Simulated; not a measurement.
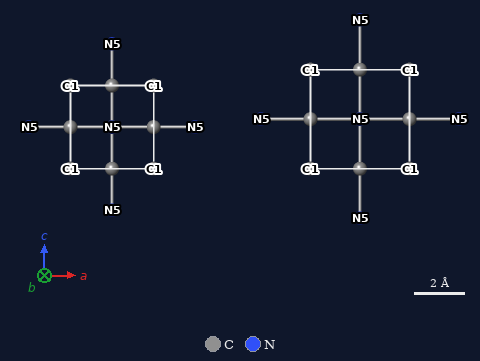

Two geometries of solid C₄N (a generated structure, set up in Pm-3m) (coarse preliminary run), drawn at one scale. One is the start of a relaxation, the other its converged end. The picture is a ball-and-stick view of the cell of the calculation, seen along the b axis.

All numbers below come from DFT PBE, scalar-relativistic, plane waves, PAW. (plane-wave cutoff 420 eV; k-point mesh 4 × 4 × 4; occupations gaussian; smearing width 0.1 eV; no spin polarisation; cell and atoms relaxed; force threshold 0.04 eV/Å; at most 70 steps)

Question: Which of the two is the end point?

Answer: The left one is the relaxed one. The energy falls by 705 meV per atom in 4 accepted moves (5 points after the start). All forces vanish by symmetry, so only the cell relaxes. Pressure: −27.46 GPa at the start and −0.38 GPa at the end. The SCF was repeated once at an unchanged geometry on a basis and grid sized afresh for the cell, which shifted the energy by 3.1 meV per atom at most. No atom moves by more than 0.005 Å relative to the cell. Cell: a = b = c 3.969 → 3.331 Å (−16.1 %). Volume −40.9 %. Among the contacts that change: C–N 1.984 → 1.666 Å. The space group stays Pm-3m (No. 221).

Limits of the set-up: the k-point mesh may be coarse for a cell with partly filled bands.

Time and hardware: the PBE cell relaxation behind this (5 atoms in its input) needed 3.7 s on one thread of Intel Xeon Platinum 8488C (Sapphire Rapids), with a peak memory of 0.35 GiB. Command: `dft run input.yaml --threads 1 --pin off --max-ram 2560MiB --backend cpu --events-out ev --progress --plain --runs-dir out`. The host was shared, so the time is rough. The program was a development build.
